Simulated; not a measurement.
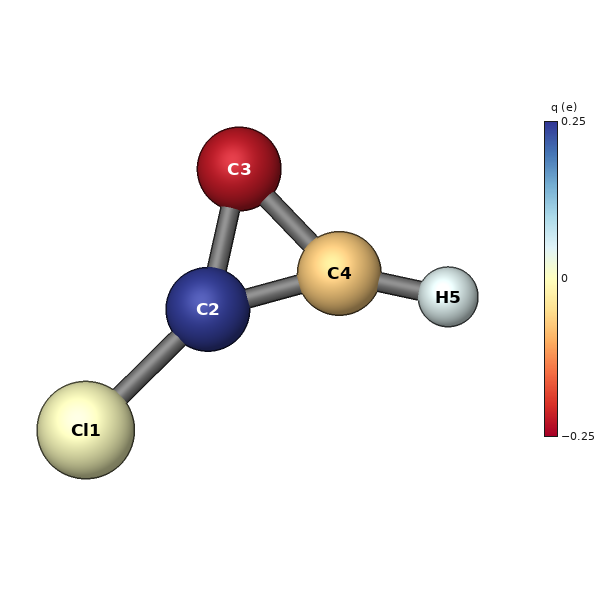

Atoms are coloured by their Mulliken charges. Computed geometry: PBE-D4/def2-SVP optimisation. No frequency run is at hand to confirm it as a minimum. Level of theory: RKS PBE-D4/def2-SVP.

Which atom carries the highest charge (most positive or least negative)?

Answer. C2 (0.24 e).

And the lowest?

Answer. C3 (−0.22 e).

List the Mulliken charges.

```json
{"atom": "Cl1", "value (e)": "0.00"}
{"atom": "C2", "value (e)": "0.24"}
{"atom": "C3", "value (e)": "−0.22"}
{"atom": "C4", "value (e)": "−0.07"}
{"atom": "H5", "value (e)": "0.05"}
```

Mulliken values depend strongly on the basis set and can even reverse the polarity of a bond.

Run time: the run behind this (5 atoms in its input) took 11 s of wall time on 2 threads of Arm Neoverse V1. The host was shared with other jobs. The program was a development build.
